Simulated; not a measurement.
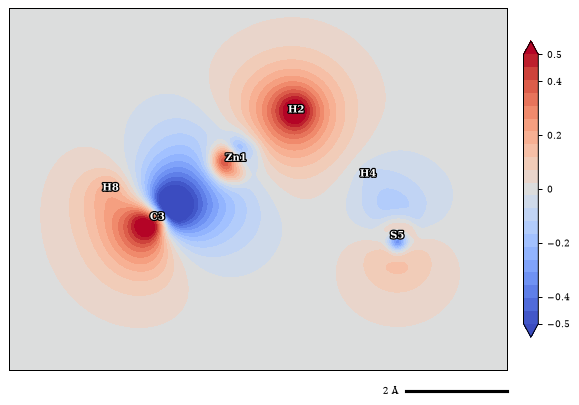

*CH₄Zn···H₂S. The HOMO−1 on the plane of atoms Zn1, C3 and H8 (values in Å⁻³ᐟ²; the overall sign is arbitrary).*

Method: RKS B3LYP-D4/def2-SVP.

```xyz
9

Zn    0.5151   -0.7440    0.3163
H     0.8607   -0.4386    1.7847
C     0.1131   -1.1773   -1.5435
H    -0.2296    1.1188    2.0529
S    -1.1532    2.0695    1.7432
H    -0.9561   -1.4177   -1.6704
H     0.3462   -0.3326   -2.2136
H     0.6964   -2.0486   -1.8857
H    -0.1927    2.9705    1.4158
```

Describe this orbital and give its energy.

It lies mainly on C3 (about 40 %), Zn1 (about 25 %) and H2 (about 20 %). Its energy is −7.24 eV.

Run time: the B3LYP-D4/def2-SVP relaxation behind this (9 atoms in its input) took 9.2 s on 2 threads of AMD EPYC 9R45 (Zen 5), with a peak memory of 0.21 GiB. The host was shared, and the program was a development build.
